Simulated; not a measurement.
## Zr2C(OH)2 MXene monolayer in a perpendicular field

What dipole does a perpendicular field induce in the Zr2C(OH)2 MXene monolayer? A positive field points along +c.

Main program and level: unnamed code; plane-wave DFT, PBE-D3(BJ), built-in PAW (set soft_1); PAW set soft_1.

### 1. Starting point

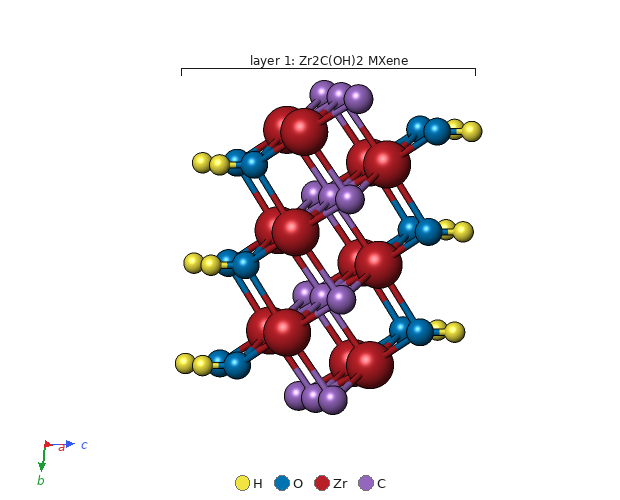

Start, viewed from the side, with the c axis across the page; hydrogen yellow, oxygen blue, zirconium red, carbon purple. 2×3×1 cells are drawn. Some periodic images of atoms are drawn too.

The cell holds 7 atoms: 2 H, 2 O, 2 Zr and 1 C. Cell: a = 3.289 Å, b = 3.289 Å, c = 44.813 Å, α = 90.0°, β = 90.0°, γ = 120.0°. Vacuum lies along c.

### 2. Relaxation

The starting cell is a guess, so the in-plane lattice and the atoms are relaxed first, with the slab cut off from its images along the normal.

The input, input.yaml:

```yaml
crystal:
  lattice:
    - [3.289, 0.0, 0.0]
    - [-1.6445, 2.848357553, 0.0]
    - [0.0, 0.0, 44.8129467943]
  atoms:
    - { symbol: H, position: [0.3333333333, 0.6666666667, 0.4228688662] }
    - { symbol: O, position: [0.3333333333, 0.6666666667, 0.4447375463] }
    - { symbol: Zr, position: [0.6666666667, 0.3333333333, 0.4710406955] }
    - { symbol: C, position: [0.0, 0.0, 0.5] }
    - { symbol: Zr, position: [0.3333333333, 0.6666666667, 0.5289593045] }
    - { symbol: O, position: [0.6666666667, 0.3333333333, 0.5552624537] }
    - { symbol: H, position: [0.6666666667, 0.3333333333, 0.5771311338] }
  periodic: [true, true, false]
kpoints:
  mp_grid: { grid: [12, 12, 1] }
hamiltonian:
  xc: pbe
  dispersion: d3bj
  pseudopotentials: { kind: paw, paw: { folder: soft_1 } }
scf:
  occupations: { method: fermi_dirac, width: 0.05 }
  convergence: { dr2_threshold: 1.0e-09 }
relax:
  f_tol: 0.004
  max_steps: 90
  cell: {}
output:
  write_potential: true
  write_density: true
  volumetric_format: npy
```

Command:

```bash
$ dft run input.yaml --threads 2 --pin off --max-ram 3072MiB --backend cpu --events-out ev --progress --plain --runs-dir out
```

Numbers of over 12 decimals in the logs are rounded to 6 here.

Log:

```text
Warning: relax.cell: scf.convergence.dr2_threshold = 1e-9 eV is looser than the 2.44714371352e-10 eV advised for a relaxation that steers and ends on the stress (1e-10 eV for each atom of the cell: 7, times the square of relax.cell.stress_2d_tol = 0.05 N/m over 16.9 Å (the atoms' height at the walk's start and 5 Å past either face), 2.956e-2 GPa, over a crystal's default 0.05). What an SCF threshold leaves in a stress goes as its square root, and in the free energy as the threshold itself, and one threshold admits the most on a small cell: [figures from the program's tests cut] Set scf.convergence.dr2_threshold to 2.44714371352e-10 eV or tighter. [rest of the remark cut]
Engine: dft, aarch64-unknown-linux-gnu
Pseudopotentials: kind: paw
Pseudopotential: H, paw, valence charge 1, recommended cutoff 420 eV (normal), soft_1/H.paw
Pseudopotential: O, paw, valence charge 6, recommended cutoff 420 eV (normal), soft_1/O.paw
Pseudopotential: Zr, paw, valence charge 12, recommended cutoff 420 eV (normal), soft_1/Zr.paw
Pseudopotential: C, paw, valence charge 4, recommended cutoff 420 eV (normal), soft_1/C.paw
Functional definition: PBE
  parameter kappa = 0.804
  parameter beta = 0.066725
  exchange = pbe_x(kappa = kappa, mu = beta*pi^2/3)
  correlation = pbe_c(beta = beta)
Crystal: 7 atoms, lattice volume = 419.819 Å³
Basis set: ecut = 420 eV, 8369 PW (Γ), exchange–correlation on 48×48×600 points (8 copies of the dense FFT grid, shifted against one another)
Bands: 28, of which v1, the nominal top of the filled ones, is band 21 counted from 1 (20 counted from 0)
Symmetry: 12 space group operations
Space group: P-3m1 (ITA 164), of the structure as read, at distance tolerance 7.5e-5 Å
k-points: 19 of 144
Non-local potential: H, projectors of the file, l = 0: 2, l = 1: 1
Non-local potential: O, projectors of the file, l = 0: 2, l = 1: 2, l = 2: 1
Non-local potential: Zr, projectors of the file, l = 0: 3, l = 1: 2, l = 2: 2, l = 3: 1
Non-local potential: C, projectors of the file, l = 0: 2, l = 1: 2, l = 2: 1
PAW form: soft (Blöchl's): semilocal exchange-correlation on the pseudo side does not see the compensation charge
PAW one-centre angular grid: H, 110 points (default); XC on 64 Gauss nodes
PAW one-centre angular grid: O, 110 points (default); XC on 64 Gauss nodes
PAW one-centre angular grid: Zr, 590 points (default); XC on 64 Gauss nodes
PAW one-centre angular grid: C, 110 points (default); XC on 64 Gauss nodes
Initial density: superposition of atomic densities (neutral atoms: chi_scale 0, normalization atom)
Initial wavefunctions: pseudopotential atomic-orbital guess
Functional: x = pbe(κ = 0.804, μ = 0.219515), c = pbe(β = 0.066725)
SCF iter   1: F=—  HF=-9799.442297 eV  |F-HF|=—  |Δ(HF+E_count)|=         —  Δρ=6.36e-2  dr2=3.21e1  ethr=3.10e-3  ⟨swp⟩=12.7  Hψ=3958  notcnv=0  defer=3
preconditioner: auto → LDOS  [metal: Δε(μ)=0.131 eV  Ē_g=10.432 eV  σ=0.050 eV  W_gap=0.48  n_scr=26 (ndim 8)  ℏωp=8.5 eV  f_vac=0.785  D(μ)=0.94/eV (n_scr^D=8)  β→1.0]
SCF iter   2: F=—  HF=-9865.961153 eV  |F-HF|=—  |Δ(HF+E_count)|=    6.65e1  Δρ=1.68e-1  dr2=6.81e3  ethr=3.10e-3  ⟨swp⟩=18.1  Hψ=15580  notcnv=0  defer=6  recentre
automatic band count: the SCF goes on with 35 bands, as 28 were too few: the levels above may hold too much charge
SCF iter   3: F=—  HF=-9795.706910 eV  |F-HF|=—  |Δ(HF+E_count)|=    7.03e1  Δρ=3.80e-2  dr2=1.78e1  ethr=3.10e-3  ⟨swp⟩=22.7  Hψ=9282  notcnv=0  defer=116
SCF iter   4: F=—  HF=-9793.411932 eV  |F-HF|=—  |Δ(HF+E_count)|=    2.29e0  Δρ=2.29e-2  dr2=8.98e0  ethr=3.10e-3  ⟨swp⟩=8.2  Hψ=2424  notcnv=0  defer=120
SCF iter   5: F=—  HF=-9792.477223 eV  |F-HF|=—  |Δ(HF+E_count)|=   9.35e-1  Δρ=6.91e-3  dr2=2.72e0  ethr=3.10e-3  ⟨swp⟩=8.1  Hψ=2131  notcnv=0  defer=121
SCF iter   6: F=—  HF=-9792.473011 eV  |F-HF|=—  |Δ(HF+E_count)|=   4.21e-3  Δρ=3.16e-3  dr2=2.22e0  ethr=3.10e-3  ⟨swp⟩=5.7  Hψ=1324  notcnv=0  defer=129
SCF iter   7: F=—  HF=-9792.389003 eV  |F-HF|=—  |Δ(HF+E_count)|=   8.40e-2  Δρ=1.88e-3  dr2=1.86e0  ethr=3.10e-3  ⟨swp⟩=3.3  Hψ=802  notcnv=0  defer=121
SCF iter   8: F=—  HF=-9792.134834 eV  |F-HF|=—  |Δ(HF+E_count)|=   2.54e-1  Δρ=1.30e-3  dr2=1.50e0  ethr=3.10e-3  ⟨swp⟩=3.1  Hψ=722  notcnv=0  defer=119
SCF iter   9: F=—  HF=-9791.979061 eV  |F-HF|=—  |Δ(HF+E_count)|=   1.56e-1  Δρ=1.11e-3  dr2=1.25e0  ethr=3.10e-3  ⟨swp⟩=2.8  Hψ=689  notcnv=0  defer=113
SCF iter  10: F=—  HF=-9791.818307 eV  |F-HF|=—  |Δ(HF+E_count)|=   1.61e-1  Δρ=1.39e-3  dr2=7.72e-1  ethr=2.98e-3  ⟨swp⟩=4.6  Hψ=960  notcnv=0  defer=119
SCF iter  11: F=—  HF=-9791.472907 eV  |F-HF|=—  |Δ(HF+E_count)|=   3.45e-1  Δρ=1.34e-3  dr2=3.82e-1  ethr=1.84e-3  ⟨swp⟩=5.6  Hψ=1366  notcnv=0  defer=111
SCF iter  12: F=—  HF=-9791.166396 eV  |F-HF|=—  |Δ(HF+E_count)|=   3.07e-1  Δρ=9.74e-4  dr2=1.42e-2  ethr=9.09e-4  ⟨swp⟩=7.7  Hψ=1680  notcnv=0  defer=107
SCF iter  13: F=—  HF=-9791.171071 eV  |F-HF|=—  |Δ(HF+E_count)|=   4.67e-3  Δρ=3.95e-4  dr2=3.47e-3  ethr=3.38e-5  ⟨swp⟩=7.0  Hψ=1729  notcnv=0  defer=95
SCF iter  14: F=—  HF=-9791.172105 eV  |F-HF|=—  |Δ(HF+E_count)|=   1.03e-3  Δρ=4.57e-4  dr2=7.80e-3  ethr=8.27e-6  ⟨swp⟩=4.4  Hψ=1408  notcnv=0  defer=99
SCF iter  15: F=—  HF=-9791.171664 eV  |F-HF|=—  |Δ(HF+E_count)|=   4.41e-4  Δρ=1.65e-4  dr2=5.12e-4  ethr=8.27e-6  ⟨swp⟩=3.6  Hψ=1013  notcnv=0  defer=87
SCF iter  16: F=—  HF=-9791.171664 eV  |F-HF|=—  |Δ(HF+E_count)|=   6.15e-7  Δρ=4.78e-5  dr2=2.44e-5  ethr=1.22e-6  ⟨swp⟩=3.7  Hψ=982  notcnv=0  defer=89
SCF iter  17: F=—  HF=-9791.171628 eV  |F-HF|=—  |Δ(HF+E_count)|=   3.65e-5  Δρ=3.33e-5  dr2=3.31e-5  ethr=5.81e-8  ⟨swp⟩=3.8  Hψ=1303  notcnv=0  defer=86
SCF iter  18: F=—  HF=-9791.171621 eV  |F-HF|=—  |Δ(HF+E_count)|=   6.54e-6  Δρ=5.81e-6  dr2=2.89e-7  ethr=5.81e-8  ⟨swp⟩=3.2  Hψ=860  notcnv=0  defer=88
SCF iter  19: F=—  HF=-9791.171455 eV  |F-HF|=—  |Δ(HF+E_count)|=   1.66e-4  Δρ=2.10e-6  dr2=8.58e-8  ethr=6.87e-10  ⟨swp⟩=3.7  Hψ=1395  notcnv=0  defer=84
SCF iter  20: F=—  HF=-9791.171455 eV  |F-HF|=—  |Δ(HF+E_count)|=   2.22e-8  Δρ=1.15e-6  dr2=1.50e-8  ethr=2.04e-10  ⟨swp⟩=3.1  Hψ=963  notcnv=0  defer=82
SCF iter  21: F=-9791.171455 eV  HF=-9791.171455 eV  |F-HF|=3.73e-9  |Δ(HF+E_count)|=   1.37e-8  Δρ=2.76e-7  dr2=7.75e-10  ethr=2.38e-12  ⟨swp⟩=11.6  Hψ=5109  notcnv=0
SCF 1 converged in 21 iterations: F = -9791.171455 eV  dr2 = 7.75e-10
  greatest PAW one-centre occupation: 0.997 electrons in one spin orbital (limit 2), on the Zr atom at site 4 (counted from 0), in its partial waves of l = 0
[...]
SCF iter  10: F=—  HF=-9791.529454 eV  |F-HF|=—  |Δ(HF+E_count)|=   3.12e-8  Δρ=1.62e-6  dr2=1.01e-8  ethr=1.65e-9  ⟨swp⟩=1.7  Hψ=649  notcnv=0  defer=107
SCF iter  11: F=—  HF=-9791.529454 eV  |F-HF|=—  |Δ(HF+E_count)|=   3.47e-8  Δρ=4.05e-7  dr2=4.74e-9  ethr=2.40e-11  ⟨swp⟩=3.4  Hψ=1133  notcnv=0  defer=107
SCF iter  12: F=-9791.529455 eV  HF=-9791.529454 eV  |F-HF|=1.49e-9  |Δ(HF+E_count)|=   1.85e-9  Δρ=2.22e-7  dr2=8.34e-10  ethr=2.38e-12  ⟨swp⟩=9.7  Hψ=4342  notcnv=0
SCF 3 converged in 12 iterations: F = -9791.529455 eV  dr2 = 8.34e-10
relax step   3: F+E_penalty+E_count = -9791.52945450 eV  Δ(F+E_penalty+E_count) = -1.031e-1 eV  max|allowed force component| = 1.581e-1 eV/Å  Δτ_max = 0.0881 Å  P = +0.399 N/m  Ω = 414.457 Å³  energy of the carried Pulay correction = +1.884e-3 eV  fix = [c, alpha, beta]  reactions: c +0.000 N/m  (12 SCF iters, accepted)
[...]
relax step   4: F+E_penalty+E_count = -9791.53813809 eV  Δ(F+E_penalty+E_count) = -8.684e-3 eV  max|allowed force component| = 1.305e-1 eV/Å  Δτ_max = 0.0495 Å  P = +0.029 N/m  Ω = 419.860 Å³  energy of the carried Pulay correction = -1.428e-5 eV  fix = [c, alpha, beta]  reactions: c +0.000 N/m  (11 SCF iters, accepted)
[...]
relax step   5: F+E_penalty+E_count = -9791.53892977 eV  Δ(F+E_penalty+E_count) = -7.917e-4 eV  max|allowed force component| = 5.467e-2 eV/Å  Δτ_max = 0.0045 Å  P = +0.084 N/m  Ω = 420.099 Å³  energy of the carried Pulay correction = -9.793e-5 eV  fix = [c, alpha, beta]  reactions: c +0.000 N/m  (9 SCF iters, accepted)
[...]
relax step   6: F+E_penalty+E_count = -9791.53877411 eV  Δ(F+E_penalty+E_count) = +1.557e-4 eV  max|allowed force component| = 2.898e-3 eV/Å  Δτ_max = 0.0016 Å  P = -0.087 N/m  Ω = 420.770 Å³  energy of the carried Pulay correction = -3.319e-4 eV  fix = [c, alpha, beta]  reactions: c -0.000 N/m  (8 SCF iters, accepted)
[...]
relax step   7: F+E_penalty+E_count = -9791.53889858 eV  Δ(F+E_penalty+E_count) = -1.245e-4 eV  max|allowed force component| = 1.436e-3 eV/Å  Δτ_max = 0.0005 Å  P = -0.005 N/m  Ω = 420.462 Å³  energy of the carried Pulay correction = -2.245e-4 eV  fix = [c, alpha, beta]  reactions: c -0.000 N/m  (6 SCF iters, accepted)
Initial wavefunctions: pseudopotential atomic-orbital guess (no wavefunctions were taken with the density)
iter 1 solved again at ethr=1.21e-7 eV; its pass at ethr=3.10e-3 eV (dr2=5.09e-5 eV) is discarded
SCF iter   1: F=—  HF=-9791.539160 eV  |F-HF|=—  |Δ(HF+E_count)|=         —  Δρ=6.27e-6  dr2=7.09e-8  ethr=1.21e-7  ⟨swp⟩=6.5  Hψ=7608  notcnv=0  defer=1
preconditioner: auto → LDOS  [metal: Δε(μ)=0.013 eV  Ē_g=9.381 eV  σ=0.050 eV  W_gap=0.07  n_scr=26 (ndim 8)  ℏωp=8.5 eV  f_vac=0.794  D(μ)=3.11/eV (n_scr^D=16)  β→1.0]
SCF iter   2: F=—  HF=-9791.539114 eV  |F-HF|=—  |Δ(HF+E_count)|=   4.56e-5  Δρ=2.41e-6  dr2=2.45e-8  ethr=1.69e-10  ⟨swp⟩=5.0  Hψ=2039  notcnv=0
SCF iter   3: F=—  HF=-9791.539113 eV  |F-HF|=—  |Δ(HF+E_count)|=   1.21e-6  Δρ=5.01e-7  dr2=4.00e-9  ethr=5.83e-11  ⟨swp⟩=2.7  Hψ=975  notcnv=0
SCF iter   4: F=—  HF=-9791.539114 eV  |F-HF|=—  |Δ(HF+E_count)|=   7.75e-7  Δρ=4.14e-7  dr2=6.87e-9  ethr=2.38e-12  ⟨swp⟩=22.1  Hψ=5808  notcnv=0
SCF iter   5: F=—  HF=-9791.539114 eV  |F-HF|=—  |Δ(HF+E_count)|=   2.91e-7  Δρ=2.84e-7  dr2=3.74e-9  ethr=9.52e-12  ⟨swp⟩=1.3  Hψ=683  notcnv=0
iter 6 met the thresholds in force, and the SCF goes on: an eigenvalue changes by 1.12 meV, over its tolerance of 1.10 meV (output.eigenvalues, Limitations)
SCF iter   6: F=-9791.539114 eV  HF=-9791.539114 eV  |F-HF|=3.50e-9  |Δ(HF+E_count)|=   1.56e-7  Δρ=8.22e-8  dr2=2.84e-10  ethr=2.38e-12  ⟨swp⟩=13.0  Hψ=4391  notcnv=0
SCF iter   7: F=-9791.539114 eV  HF=-9791.539114 eV  |F-HF|=5.66e-10  |Δ(HF+E_count)|=   3.17e-9  Δρ=2.64e-8  dr2=2.32e-11  ethr=1.00e-12  ⟨swp⟩=8.5  Hψ=3667  notcnv=0
SCF 8 converged in 7 iterations: F = -9791.539114 eV  dr2 = 2.32e-11
relax step   8: F+E_penalty+E_count = -9791.53911449 eV  Δ(F+E_penalty+E_count) = -2.159e-4 eV  max|allowed force component| = 1.447e-3 eV/Å  Δτ_max = 0.0000 Å  P = -0.000 N/m  Ω = 420.462 Å³  fix = [c, alpha, beta]  reactions: c -0.000 N/m  stress off target by 8.29e-5 N/m on what of the cell is left free  SCF on the basis re-selected at this cell (its energy is not comparable with the rows above)  (7 SCF iters)
basis re-selected at this cell: Δ(F+E_penalty+E_count) = -2.159e-4 eV, ΔP = +0.005 N/m vs the last step (what re-selecting the basis moved, of the pressure what is left beyond the Pulay correction that the steps carried, after the strain that the cell walked since its last selection, with what the two solves' SCF thresholds leave and, on support functions, any second-order correction that the steps lacked; it is no m [...]
SCF converged after 7 iterations
an eigenvalue changed by more than its tolerance at an iteration that met the thresholds in force, so the SCF went on 1 time: the last check found none over its tolerance
Free energy (F): -9791.539114 eV
Harris-Foulkes:  -9791.539114 eV  (|F-HF|=5.66e-10)
Internal energy: -9791.516121 eV  (E = F + TS)
E sigma→0 (E₀):  -9791.527618 eV
Entropy (-TS):   -0.022993 eV (-3.285 meV/atom)
Fermi energy:    -2.061583 eV
--- Per-component energies (eV) ---
  E_band       = -830.241144
  E_kinetic    = 1088.673917
  E_local      = -155311.060675  (includes V_loc(G=0)·N_el)
  E_nonlocal   = 277.694960
  E_hartree    = 77016.018554
  E_xc         = -520.043342
  E_vxc        = -632.747869  (∫ρ·V_xc dr)
  E_paw        = -6354.614145  (= ΣΔE_a)
  E_vpaw       = -284.839365  (= ΣTr[D̂ρ^β])
  E_aug_tail   = -0.000602  (compensation charges beyond the density's cutoff)
  E_ewald      = 74013.014923
  E_disp       = -1.199713  (pairwise vdW)
  E_smearing   = -0.022993  (= −TS)
  E_closure    = -0.000000  (closes the sum)
  Σ components = -9791.539114   (vs F -9791.539114, Δ=0.00e0)
--- Forces (eV/Å), atoms counted from 1 ---
  atom   1  H     -0.00000000    -0.00000000     0.00028452
  atom   2  O      0.00000000    -0.00000000    -0.00023385
  atom   3  Zr    -0.00000000     0.00000000     0.00144725
  atom   4  C     -0.00000000    -0.00000000     0.00000000
  atom   5  Zr     0.00000000    -0.00000000    -0.00144725
  atom   6  O      0.00000000     0.00000000     0.00023385
  atom   7  H      0.00000000     0.00000000    -0.00028452
  max |Σ_I F_I| component: 4.63e-18 eV/Å
--- 2D stress c σ (N/m, compression-positive) ---
       -0.000083       0.000000      -0.000000
       -0.000000      -0.000083      -0.000000
       -0.000000      -0.000000      -0.000000
  P = ½ c Tr σ = -0.0001 N/m
--- Band table (eV; the first three rows and the last of 19) ---
  k-point 0: bands = [... 17 lower, -6.6327, -4.7721, -4.7721, -2.2636, -2.1290, -1.8250, -1.7716, -1.7716, ... 10 higher]
  k-point 1: bands = [... 17 lower, -6.4544, -5.0502, -4.8250, -2.1565, -2.0582, -2.0444, -1.6489, -1.6127, ... 10 higher]
  k-point 2: bands = [... 17 lower, -6.1481, -5.5988, -4.9204, -2.6688, -1.8216, -1.7856, -1.2263, -1.1727, ... 10 higher]
  k-point 18: bands = [... 17 lower, -6.0028, -6.0028, -5.3567, -1.2601, -0.8610, -0.8610, 0.8754, 0.8754, ... 10 higher]
  the weakly bound empty levels are not read free of the cell's end (no_gap_told)
--- Relaxed structure (7 steps of the walk, 7 accepted, 1 SCFs on fresh bases) ---
  F+E_penalty+E_count = -9791.53911449 eV   max|allowed force component| = 1.447e-3 eV/Å   (the final SCF, on the basis selected at the relaxed cell)
  cell:  # Å, volume = 420.4621 Å³
    - [3.291519, 0.0, 0]
    - [-1.645760, 2.850539, 0]
    - [0, 0, 44.8129467943]
  atoms:
    - { symbol: H, position: [0.333333, 0.666667, 0.420199] }
    - { symbol: O, position: [0.333333, 0.666667, 0.441915] }
    - { symbol: Zr, position: [0.666667, 0.333333, 0.472303] }
    - { symbol: C, position: [0, 0, 0.5] }
    - { symbol: Zr, position: [0.333333, 0.666667, 0.527697] }
    - { symbol: O, position: [0.666667, 0.333333, 0.558085] }
    - { symbol: H, position: [0.666667, 0.333333, 0.579801] }
```

Elapsed: 77 s, on 2 threads of Arm Neoverse V2, shared host; peak memory 0.76 GiB; 2.5 min of CPU time.

Relaxation path:

```tsv
step	energy less that of the first step (eV)	largest force component (eV/Å)	volume (Å³)
1	0.0000	2.6886	419.82
2	-0.2549	1.7907	417.91
3	-0.3580	0.1581	414.46
4	-0.3667	0.1305	419.86
5	-0.3675	0.0547	420.10
6	-0.3673	0.0029	420.77
7	-0.3674	0.0014	420.46
8*	-0.3677	0.0014	420.46
```

Relaxation steps marked * repeat the geometry before them on a plane-wave basis chosen anew for their cell, so energy and pressure can jump there.

Forces are held to the 12 operations that the run works with; a distortion that breaks them can't arise in this run.

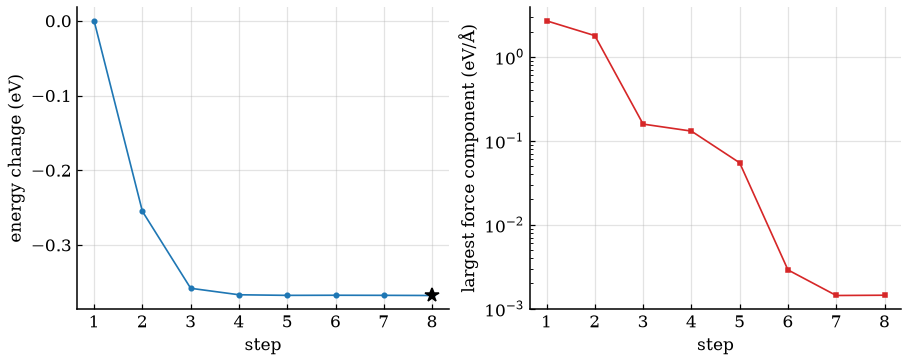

Energy and largest force along the relaxation. Stars mark steps on a basis chosen anew.

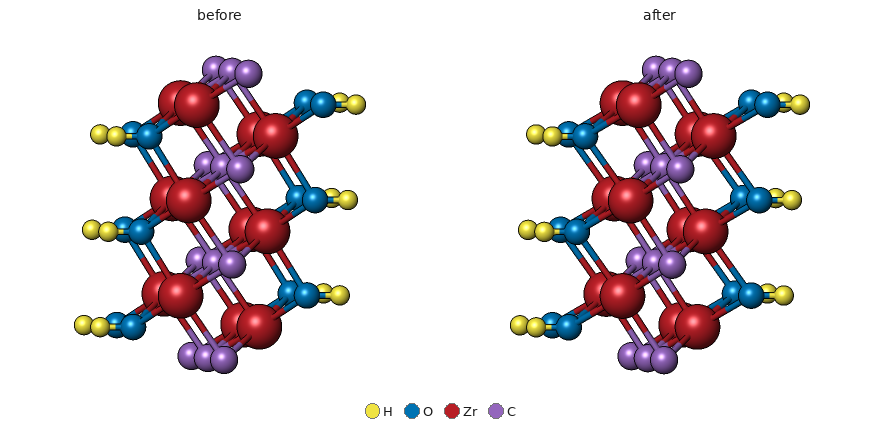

Before and after, at one scale.

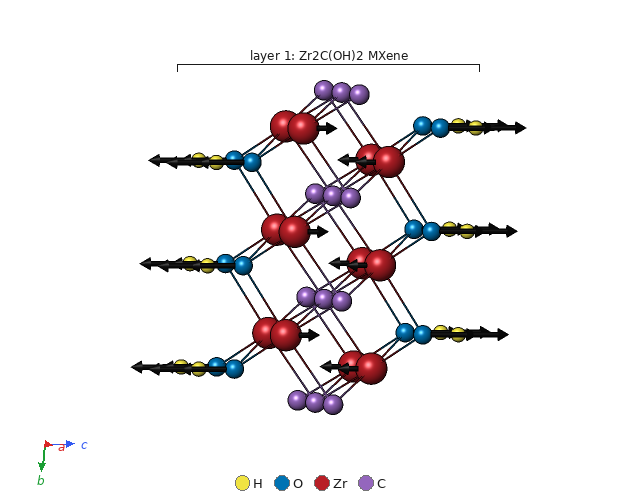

Displacements in the relaxation, exaggerated, measured against the changing cell; the longest in the cell stands for 0.13 Å. 2×3×1 cells are drawn. Some periodic images of atoms are drawn too.

```tsv
cell as run	before	after	change
a (Å)	3.289	3.292	+0.1 %
b (Å)	3.289	3.292	+0.1 %
```

The atoms that moved most (Å, along periodic axes as changes of fractional coordinates times the final cell, across vacuum about the mean position):

```tsv
atom	dx	dy	dz	length
O2	0.000	0.000	-0.126	0.126
O6	0.000	0.000	0.126	0.126
H1	0.000	0.000	-0.120	0.120
H7	0.000	0.000	0.120	0.120
Zr5	0.000	0.000	-0.057	0.057
Zr3	0.000	0.000	0.057	0.057
```

Final coordinates:

```cif
data_structure
_symmetry_space_group_name_H-M 'P 1'
_symmetry_Int_Tables_number 1
_cell_length_a 3.2915
_cell_length_b 3.2915
_cell_length_c 44.8129
_cell_angle_alpha 90.000
_cell_angle_beta 90.000
_cell_angle_gamma 120.000
_cell_volume 420.46
loop_
_atom_site_label
_atom_site_type_symbol
_atom_site_fract_x
_atom_site_fract_y
_atom_site_fract_z
_atom_site_occupancy
H1 H 0.33333 0.66667 0.42020 1
O2 O 0.33333 0.66667 0.44191 1
Zr3 Zr 0.66667 0.33333 0.47230 1
C4 C 0.00000 0.00000 0.50000 1
Zr5 Zr 0.33333 0.66667 0.52770 1
O6 O 0.66667 0.33333 0.55809 1
H7 H 0.66667 0.33333 0.57980 1
```

This step gave:

* energy at zero smearing: -9791.5276 eV

The lattice constant a goes from 3.289 to 3.292 Å.

(Part 1 of 2 ends here.)

[Logs are printed without paths, hosts, clocks, repeated set-up lines and the standing remarks that a program may print on its own settings, such as how far it seeks lower states.]

[Hosts, paths, dates, database ids (printed as entryN), source tags and the programs' standing remarks are cut or masked in the printed files.]

[Maps of the electrostatic potential energy from the program leave out the sawtooth potential of an applied field or a dipole correction, so their vacuum need not be flat; planar profiles and work functions include it.]
